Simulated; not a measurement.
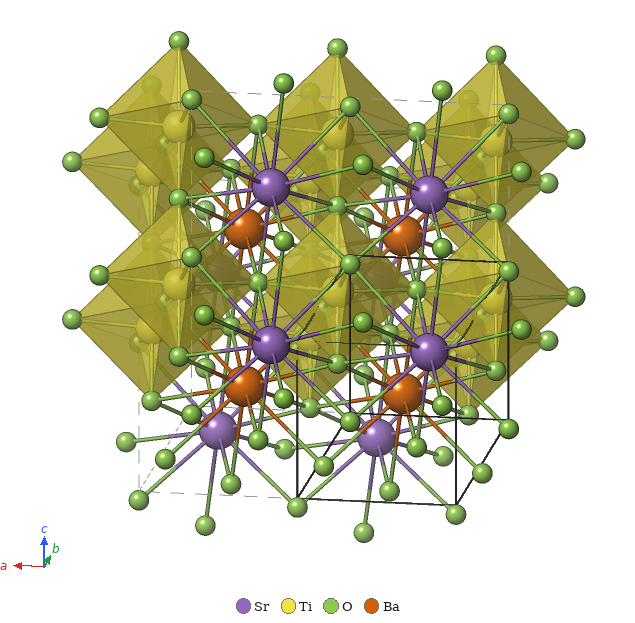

Drawn in the polyhedral manner and seen from a general direction. The drawing covers 2×1×2 cells, and the solid lines enclose one conventional unit cell. Some neighbours outside the box are added.

BaSrTi₂O₆, space group Pmm2 (No. 25), a = 3.94 Å, b = 7.88 Å, c = 4.01 Å, α = 90.00°, β = 90.00°, γ = 90.00°.

Computational set-up: unnamed code, difference of finished runs, DFT, r2SCAN, plane waves, PAW, E_cut = 500 eV.

### Is the electronic structure metallic or gapped?

A semiconductor at this level, with a gap of 2.26 eV.

Origin of the cell: a structure type filled with these elements by a generator (whether the compound takes this form wasn't checked). Earlier steps of the study may have refined or changed the cell and positions. The program was used for an electronic-structure calculation on it.
